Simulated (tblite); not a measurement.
Run report: Ga$_{2}$H$_{3}$F$_{3}$, molecular dynamics

- system: Ga$_{2}$H$_{3}$F$_{3}$
- method: GFN1-xTB Langevin dynamics, gas phase (tblite 0.8.0)

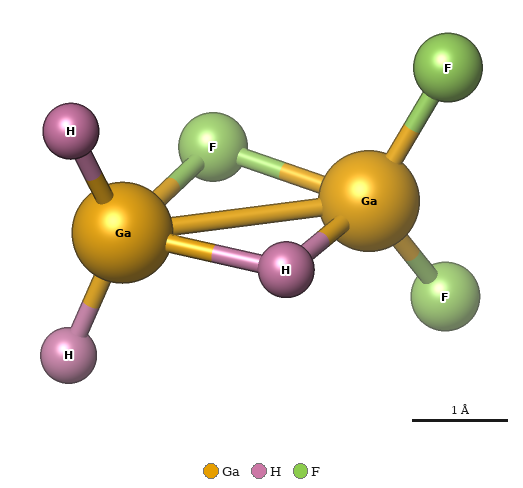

Fig. 1: The input geometry (ball-and-stick view, seen at a tilt). Sticks mark near contacts. Bond lengths as drawn: F–Ga 1.69 to 1.93 Å, Ga–Ga 2.68 Å and Ga–H 1.53 to 1.86 Å.

The input
```
{"job": {"kind": "md", "xc": "GFN1-xTB", "basis": "xTB", "temperature": 300.0, "steps": 3000}, "charge": 0, "multiplicity": 1, "parts": [{"atoms": "0-3", "charge": 0, "multiplicity": 1}, {"atoms": "4-7", "charge": 0, "multiplicity": 1}]}
Ga    -0.076988    -0.473672     0.297745
H      0.887572    -0.460266    -0.883565
H     -1.535035    -0.066378     0.482065
H      0.851292     0.213496     1.751704
F      2.704709    -1.698451     2.650541
Ga     1.114995    -1.118063     2.605839
F      0.187971    -2.133527     1.246207
F      0.233429    -1.291778     4.041226
```

The first line tells a small driver script what to run in tblite; the rest is the geometry in Å.

Hardware: 1 CPU thread, shared host.

Launched with:
```bash
OMP_NUM_THREADS=1 python <driver script> task.json out
```

The program's output
```
t/fs     T/K      E/eV
    0.0   248.0   -539.74517
   75.0   211.6   -539.68982
  150.0   116.6   -539.62304
  225.0   253.6   -539.62002
  300.0   289.3   -539.44876
  375.0   536.1   -539.59552
  450.0   366.3   -539.35732
  525.0   313.4   -539.44708
  600.0   378.0   -539.60687
  675.0   268.1   -539.58604
  750.0   355.8   -539.40036
  825.0   366.9   -539.54181
  900.0   224.4   -539.47409
  975.0   370.5   -539.44233
 1050.0   466.3   -539.55645
 1125.0   488.2   -539.61182
 1200.0   370.6   -539.61301
 1275.0   293.5   -539.51782
 1350.0   323.3   -539.49559
 1425.0   452.0   -539.57665
 1500.0   224.2   -539.44414
```

Trajectory as extended XYZ (Å, eV, eV/Å), 21 frames, from step=0 to step=3000
```
8
Properties=species:S:1:pos:R:3:forces:R:3 step=0 time_fs=0.0 energy=-539.74517 temperature=248.0
Ga   -0.6230    0.4049   -1.2262   -0.0020   0.0030  -0.0050
H     0.3416    0.4183   -2.4075    0.0000   0.0000   0.0060
H    -2.0810    0.8122   -1.0419    0.0020  -0.0020   0.0020
H     0.3053    1.0921    0.2277    0.0020   0.0010  -0.0020
F     2.1587   -0.8199    1.1266    0.0100  -0.0020   0.0010
Ga    0.5690   -0.2395    1.0819   -0.0070   0.0030  -0.0050
F    -0.3580   -1.2549   -0.2778   -0.0020  -0.0020   0.0010
F    -0.3126   -0.4132    2.5173   -0.0020  -0.0010   0.0020
8
Properties=species:S:1:pos:R:3:forces:R:3 step=150 time_fs=75.0 energy=-539.68982 temperature=211.6
Ga   -0.7204    0.4519   -1.1706   -0.0320  -0.2640   0.6660
H     0.1218    0.5027   -2.3751    0.6350  -0.0060  -0.8020
H    -2.1195    0.8936   -0.9074   -0.5650   0.1620   0.1930
H     0.3350    1.0626    0.2371   -0.0130   0.1420  -0.0320
F     2.2225   -0.8511    1.0481    0.2360  -0.0720  -0.0760
Ga    0.6471   -0.2663    1.0399   -0.1590  -0.0700  -0.1820
F    -0.4309   -1.2400   -0.2815    0.0630   0.0950  -0.0840
F    -0.1784   -0.5839    2.4640   -0.1640   0.0130   0.3170
8
Properties=species:S:1:pos:R:3:forces:R:3 step=300 time_fs=150.0 energy=-539.62304 temperature=116.6
Ga   -0.7902    0.4914   -1.1022    0.1080  -0.1270  -0.0220
H     0.0848    0.9426   -2.2914   -0.1830  -0.1540   0.1650
H    -2.2436    0.7445   -0.6535    0.3180  -0.0340  -0.0230
H     0.5104    1.0709    0.3908   -0.1990  -0.1760  -0.0540
F     2.2433   -1.0228    0.7327    0.1210  -0.1460   0.1780
Ga    0.7078   -0.3772    1.0000   -0.4360   0.2490  -0.1780
F    -0.3122   -1.3037   -0.5434   -0.0060   0.5470   0.1140
F    -0.2578   -0.5707    2.4072    0.2780  -0.1590  -0.1790
8
Properties=species:S:1:pos:R:3:forces:R:3 step=450 time_fs=225.0 energy=-539.62002 temperature=253.6
Ga   -0.8840    0.3769   -1.1570   -0.4220  -0.1250   0.9030
H    -0.2162    0.4706   -2.4895    0.2170   0.0780  -0.3320
H    -2.2293    0.7158   -0.4698    0.2120  -0.0240  -0.3080
H     0.3117    0.9630    0.2695    0.0360   0.0120  -0.0550
F     2.1296   -1.2257    0.8824   -0.5530   0.4790  -0.0260
Ga    0.5757   -0.4271    1.0003    1.1720  -0.3660  -0.5010
F    -0.3779   -1.3275   -0.3587   -0.2640  -0.0440  -0.2180
F    -0.0624   -0.8042    2.4887   -0.3980  -0.0090   0.5360
8
Properties=species:S:1:pos:R:3:forces:R:3 step=600 time_fs=300.0 energy=-539.44876 temperature=289.3
Ga   -0.9394    0.2355   -1.2316    0.2270  -0.2660   0.1810
H     0.0714    0.1470   -2.3493    0.1260  -0.0820  -0.4170
H    -2.3034    0.9054   -1.1688   -0.0190  -0.0150   0.2180
H     0.2969    0.8128    0.0106   -0.0240  -0.7220   0.8660
F     2.1383   -1.2799    0.9055   -0.7440   0.2830  -0.0280
Ga    0.5635   -0.5501    1.0629    0.3620   0.4000  -1.1100
F    -0.8900   -1.4511   -0.3344    0.2390   0.3850   0.2690
F     0.0305   -0.6567    2.6536   -0.1680   0.0160   0.0220
8
Properties=species:S:1:pos:R:3:forces:R:3 step=750 time_fs=375.0 energy=-539.59552 temperature=536.1
Ga   -0.7741    0.1900   -1.1595   -0.0590  -0.1510  -0.2160
H    -0.1389   -0.5909   -2.3600   -0.1700   0.4030   0.3890
H    -2.0592    1.0591   -1.0047    0.3740  -0.2650   0.0120
H     0.5279    0.8245    0.0473   -0.3940  -0.4350  -0.1040
F     1.9395   -1.3860    0.5468    0.4890  -0.3610  -0.0400
Ga    0.5382   -0.5854    0.9709   -0.1600   0.4910   0.1270
F    -0.8852   -1.4175    0.1867   -0.1000   0.2710  -0.2150
F     0.1550   -0.4288    2.6082    0.0210   0.0460   0.0470
8
Properties=species:S:1:pos:R:3:forces:R:3 step=900 time_fs=450.0 energy=-539.35732 temperature=366.3
Ga   -0.6384    0.4155   -1.1387   -0.3950   0.2300  -0.3820
H     0.0370   -0.0920   -2.4390   -0.0930  -0.1340   0.2690
H    -1.9682    1.1859   -1.0611   -0.0530  -0.0900  -0.0280
H     0.3868    1.0073   -0.0304    0.5080  -0.2780   0.6660
F     1.8525   -1.2492    0.3353    1.5250  -0.9950  -0.5250
Ga    0.6183   -0.5208    1.0717   -1.8020   1.4660  -0.0930
F    -0.9468   -1.0699    0.3099    0.1810  -0.1530  -0.1020
F     0.3287   -0.1630    2.6799    0.1280  -0.0460   0.1960
8
Properties=species:S:1:pos:R:3:forces:R:3 step=1050 time_fs=525.0 energy=-539.44708 temperature=313.4
Ga   -0.6363    0.6619   -1.0899   -0.6000  -0.0440   0.3850
H    -0.2615    0.2033   -2.4920    0.0990  -0.0990   0.0470
H    -1.8355    1.4069   -0.4958   -0.0500   0.1380  -0.2290
H     0.6958    1.1489   -0.1003    0.0950  -0.6110   0.4940
F     1.8440   -1.3319    0.6940    0.7930  -0.5670  -0.2500
Ga    0.6750   -0.2228    1.0348   -0.8400   0.3610  -0.9460
F    -0.9349   -0.9851    0.2413    0.6560   0.5350  -0.2250
F     0.3309   -0.1618    2.6485   -0.1530   0.2880   0.7240
8
Properties=species:S:1:pos:R:3:forces:R:3 step=1200 time_fs=600.0 energy=-539.60687 temperature=378.0
Ga   -0.8372    0.7949   -0.8774    0.5270  -0.4780  -0.4440
H    -0.5054    0.8541   -2.3621    0.0200  -0.0840  -0.0610
H    -1.9070    1.3610   -0.0319   -0.6180   0.3900   0.4540
H     0.7988    1.0210   -0.0748    0.0160   0.7690  -0.1690
F     2.2203   -1.1285    0.7528   -0.2840   0.2390   0.1590
Ga    0.8549   -0.1007    0.9726    0.6320  -0.9570  -0.3540
F    -0.5201   -0.9709   -0.1264   -0.1540   0.0490  -0.0660
F     0.2068    0.0173    2.5044   -0.1380   0.0710   0.4820
8
Properties=species:S:1:pos:R:3:forces:R:3 step=1350 time_fs=675.0 energy=-539.58604 temperature=268.1
Ga   -0.9450    0.8314   -0.6606   -0.8820   0.3220   0.3430
H    -0.5945    1.1153   -2.1161    0.0520  -0.0510  -0.0400
H    -2.2625    1.1353    0.1652    0.5540  -0.0770  -0.3960
H     0.3850    1.3137    0.3882    0.5250  -0.1090   0.0070
F     2.4952   -0.8993    0.8129   -0.4560   0.2740  -0.1020
Ga    0.9875   -0.1018    0.9822   -0.1650   0.1670   0.0320
F    -0.4429   -0.8994   -0.1412    0.2930  -0.3540   0.0460
F     0.3717   -0.1023    2.5641    0.0800  -0.1720   0.1110
8
Properties=species:S:1:pos:R:3:forces:R:3 step=1500 time_fs=750.0 energy=-539.40036 temperature=355.8
Ga   -1.1783    0.8986   -0.4641    0.9100  -0.4500  -1.6900
H    -1.0421    1.3939   -1.9449    0.0690  -0.0920   0.5600
H    -2.1272    1.0717    0.6143   -0.9200   0.3580   1.1530
H     0.8330    1.4231    0.3171   -0.2670  -0.2980   0.3530
F     2.4289   -0.6829    0.8468    1.0260  -0.5720  -0.2790
Ga    0.9948    0.0683    1.1078   -1.2360   0.2510   0.4590
F    -0.6059   -0.8417   -0.3554    0.2320   0.3070   0.1490
F     0.3457   -0.5653    2.6093    0.1860   0.4960  -0.7050
8
Properties=species:S:1:pos:R:3:forces:R:3 step=1650 time_fs=825.0 energy=-539.54181 temperature=366.9
Ga   -1.2312    0.9602   -0.3074   -0.6960   0.1710   0.3690
H    -0.8816    1.8956   -1.4416    0.1600  -0.0270  -0.1680
H    -2.4417    0.7370    0.6068    0.0130   0.1690  -0.1390
H     0.2417    1.5815    1.2323    0.0570  -0.2130  -0.2150
F     2.1918   -0.5010    0.5202    0.0940   0.2330   0.0920
Ga    0.7345    0.0869    1.1802    0.4240  -0.3660   0.8710
F    -0.3631   -0.6422   -0.1502   -0.1780  -0.2180  -0.5600
F     0.2537   -0.8353    2.5678    0.1250   0.2510  -0.2500
8
Properties=species:S:1:pos:R:3:forces:R:3 step=1800 time_fs=900.0 energy=-539.47409 temperature=224.4
Ga   -1.1990    1.0962   -0.2522   -0.7900   0.6740   0.3970
H    -0.4796    1.9373   -1.3214   -0.2410  -0.1950   0.0650
H    -2.5441    1.1754    0.5969    0.6180   0.0130  -0.5910
H     0.0284    1.5054    1.2448    0.2890  -0.5600   0.0640
F     2.1903   -0.2071    0.2773   -1.1850   0.1860   0.9420
Ga    0.6826    0.0288    1.2968    1.1010   0.1480  -0.8100
F    -0.6405   -0.6133   -0.1919    0.2130  -0.3210   0.1530
F     0.5342   -0.9095    2.7089   -0.0060   0.0550  -0.2200
8
Properties=species:S:1:pos:R:3:forces:R:3 step=1950 time_fs=975.0 energy=-539.44233 temperature=370.5
Ga   -1.2825    1.1760   -0.3352    0.9350  -0.2890  -0.0600
H    -0.6879    1.6902   -1.6023    0.1720   0.0520  -0.5350
H    -2.5130    1.3122    0.4188   -1.3860   0.1210   0.5930
H    -0.0512    1.3509    0.9014    0.1910   0.2920   0.3700
F     2.1102   -0.1726    0.3334   -0.6990   0.0260   0.1310
Ga    0.5558   -0.1105    1.1630    1.5200   0.1080  -0.2670
F    -0.7411   -0.7248    0.0313   -0.2770  -0.3180  -0.2840
F     0.9501   -0.8500    2.6381   -0.4560   0.0080   0.0520
8
Properties=species:S:1:pos:R:3:forces:R:3 step=2100 time_fs=1050.0 energy=-539.55645 temperature=466.3
Ga   -1.3949    1.1519   -0.1876   -0.7490   0.0440   0.1070
H    -0.8555    1.9765   -1.3829    0.0840  -0.3490   0.1170
H    -2.9318    1.2343    0.2817    0.9300  -0.2600  -0.0990
H    -0.2247    1.3407    1.1619   -0.1440   0.1020   0.0870
F     2.0644    0.1774    0.3375    0.1050  -0.0710   0.0110
Ga    0.6186   -0.0182    1.1947   -0.2490  -0.3290  -0.0630
F    -0.6862   -0.8063   -0.0393    0.0230   0.6910   0.0350
F     0.6350   -0.9937    2.5905    0.0000   0.1720  -0.1960
8
Properties=species:S:1:pos:R:3:forces:R:3 step=2250 time_fs=1125.0 energy=-539.61182 temperature=488.2
Ga   -1.5640    1.0017   -0.0191   -0.0480  -0.4110   0.1910
H    -1.3461    2.1274   -1.0201    0.0650  -0.0240   0.0500
H    -2.7000    0.3838    0.7946   -0.1090   0.2030  -0.0610
H    -0.2601    1.3182    1.5139   -0.0390   0.0950   0.0470
F     2.0712    0.2568    0.4921    1.1000   0.1690  -0.4220
Ga    0.6701    0.0875    1.3301   -1.0480  -0.6760   0.2870
F    -0.4818   -0.4924   -0.3172    0.0140   0.2380  -0.0210
F     0.5258   -1.3573    2.2507    0.0640   0.4050  -0.0700
8
Properties=species:S:1:pos:R:3:forces:R:3 step=2400 time_fs=1200.0 energy=-539.61301 temperature=370.6
Ga   -1.6731    0.7675    0.1400   -0.2520   0.0950  -0.0800
H    -1.6535    2.1546   -0.5187   -0.0930  -0.1060   0.1410
H    -2.7648   -0.1422    0.7673    0.3700   0.2300  -0.1200
H    -0.2578    1.1474    1.6828   -0.1780   0.0670   0.0600
F     2.3297    0.3884    0.7365    0.4690   0.3320  -0.2730
Ga    0.7857    0.0966    1.2881   -0.1600  -0.4470   0.0430
F    -0.3037   -0.1488   -0.6171    0.0980  -0.1910   0.2280
F     0.8981   -1.4078    2.0803   -0.2550   0.0220   0.0020
8
Properties=species:S:1:pos:R:3:forces:R:3 step=2550 time_fs=1275.0 energy=-539.51782 temperature=293.5
Ga   -1.5301    0.7080    0.3451    0.1280   0.7660  -0.1270
H    -1.9178    2.1060   -0.2516    0.1100  -0.4300   0.1850
H    -2.3559   -0.5609    0.4953    0.0240  -0.0540   0.1530
H    -0.2771    1.0855    1.6265    0.1940  -0.3520  -0.1470
F     2.6128    0.7469    0.7241   -0.5150  -0.1550   0.1140
Ga    1.0519    0.1226    1.0783   -0.1490   1.2560  -0.1320
F     0.1153    0.1549   -0.5500    0.1410  -0.3700  -0.2610
F     1.0423   -1.1853    2.1057    0.0670  -0.6620   0.2160
8
Properties=species:S:1:pos:R:3:forces:R:3 step=2700 time_fs=1350.0 energy=-539.49559 temperature=323.3
Ga   -1.2510    0.7753    0.4734   -1.0530  -0.4820  -0.2210
H    -1.4343    2.1243   -0.1356   -0.3450   0.5550  -0.4440
H    -2.2404   -0.2866    1.0332    0.3790   0.3230  -0.0320
H     0.0593    1.3858    1.5133    0.0930  -0.0870   0.5370
F     2.6088    1.0263    0.4522   -0.3660  -0.1920   0.2240
Ga    1.1552    0.3573    1.0941    1.0980  -0.0990  -0.4660
F     0.0615   -0.1186   -0.5451    0.0460   0.1130   0.1750
F     1.2119   -1.1966    1.7482    0.1470  -0.1320   0.2260
8
Properties=species:S:1:pos:R:3:forces:R:3 step=2850 time_fs=1425.0 energy=-539.57665 temperature=452.0
Ga   -1.3064    0.8108    0.3867   -0.1270   0.0070   0.0380
H    -1.3801    2.1505   -0.3417   -0.0040  -0.0280   0.0160
H    -2.2520   -0.0724    1.1917    0.0170   0.1150   0.0820
H     0.2928    1.3316    1.8110    0.4410  -0.3380  -0.5180
F     2.7667    1.0589    0.2092    0.0170   0.1620  -0.1620
Ga    1.4037    0.4740    1.0012   -0.6240  -0.7610   0.8240
F    -0.1037   -0.2992   -0.3806    0.3530   0.1820  -0.0410
F     1.7215   -1.0985    1.7005   -0.0730   0.6610  -0.2390
8
Properties=species:S:1:pos:R:3:forces:R:3 step=3000 time_fs=1500.0 energy=-539.44414 temperature=224.2
Ga   -1.3728    0.8048    0.3370    0.3870   0.3270  -0.4650
H    -1.7905    1.7058   -0.8407    0.1180   0.0300   0.3130
H    -2.1569    0.0264    1.3663    0.0360  -0.1710   0.2100
H     0.3125    1.6192    1.4653    0.3940  -0.7600  -0.3500
F     2.8510    1.1860    0.1192   -0.7120  -0.3500   0.2770
Ga    1.4646    0.4700    0.9187    0.0550   0.9860   0.2260
F     0.1503   -0.0837   -0.4034    0.0260  -0.3360   0.1080
F     2.0031   -0.7943    1.9584   -0.3050   0.2740  -0.3180
```

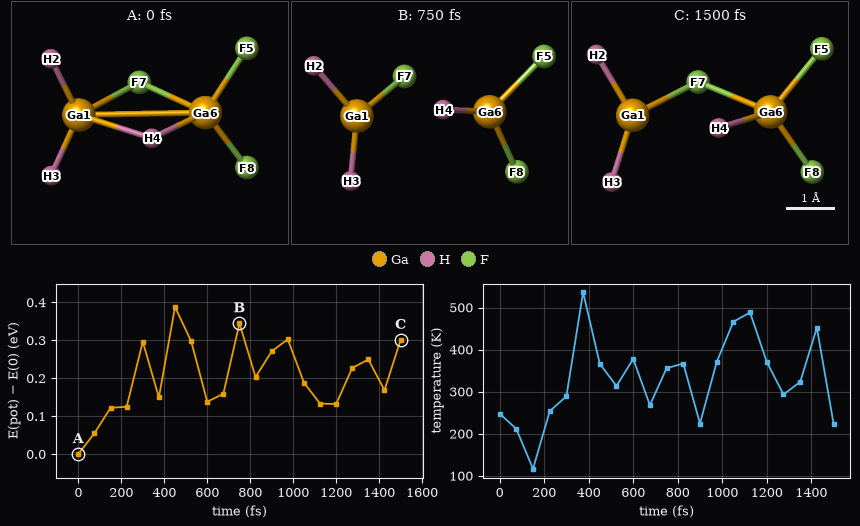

Fig. 2: Frames of the molecular dynamics (ball-and-stick, seen at a tilt) above the curves, on which the letters mark them. The trajectory kept here has 21 frames over 1500 fs. The temperature starts at 248 K, ranges from 117 to 536 K and averages 358 K over the second half. The potential energy ends 0.301 eV above its first value. After an unweighted best fit of the last frame on the first, the root-mean-square displacement is 0.24 Å, and H2 has moved furthest (0.39 Å).

Key numbers

| quantity | value |
| --- | --- |
| outcome | finished |
| mean temperature over the second half | 358 K |
| trajectory | 21 frames kept, 1500 fs |
| wall time | 22 s |
| peak memory | 0.18 GiB |

Hardware: one thread of Arm Neoverse N1. The machine was shared with other jobs.
